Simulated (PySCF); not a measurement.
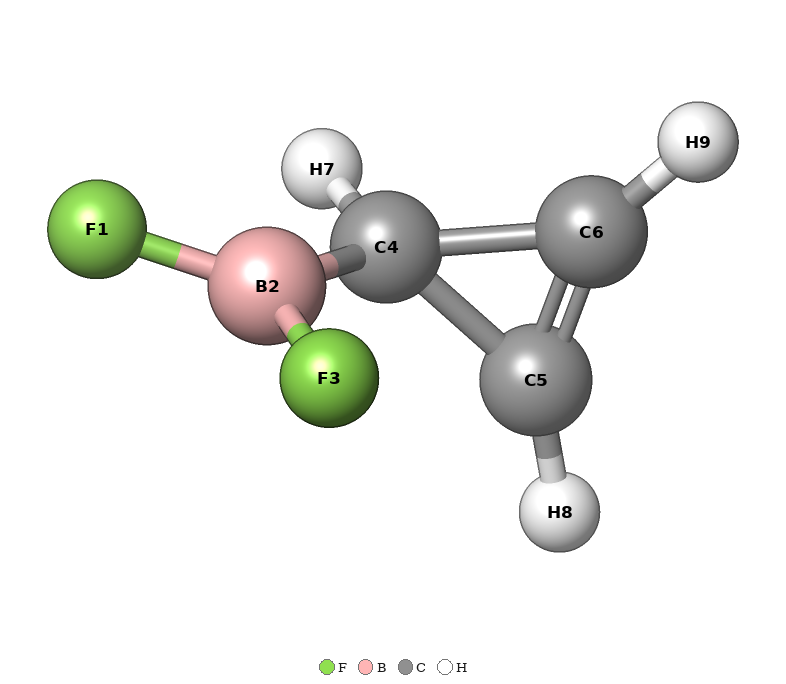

Atoms carry their numbers in the input. The geometry was computed by an optimisation with PBE0-D3(BJ)/def2-SVP. No frequency run is at hand to confirm it as a minimum.

Give these bond angles: F1–B2–F3, F1–B2–C4, F3–B2–C4, B2–C4–C5, B2–C4–H7, C5–C4–C6, C5–C4–H7, C4–C5–C6, C4–C5–H8, C6–C5–H8.

| angle | degrees |
| --- | --- |
| F1–B2–F3 | 116.5 |
| F1–B2–C4 | 121.8 |
| F3–B2–C4 | 121.7 |
| B2–C4–C5 | 119.6 |
| B2–C4–H7 | 116.1 |
| C5–C4–C6 | 49.9 |
| C5–C4–H7 | 117.6 |
| C4–C5–C6 | 65.0 |
| C4–C5–H8 | 142.8 |
| C6–C5–H8 | 152.1 |

Time and hardware: the PBE0-D3(BJ)/def2-SVP geometry optimisation behind this (9 atoms in its input) took 77 s of wall time on one thread (processor not recorded).
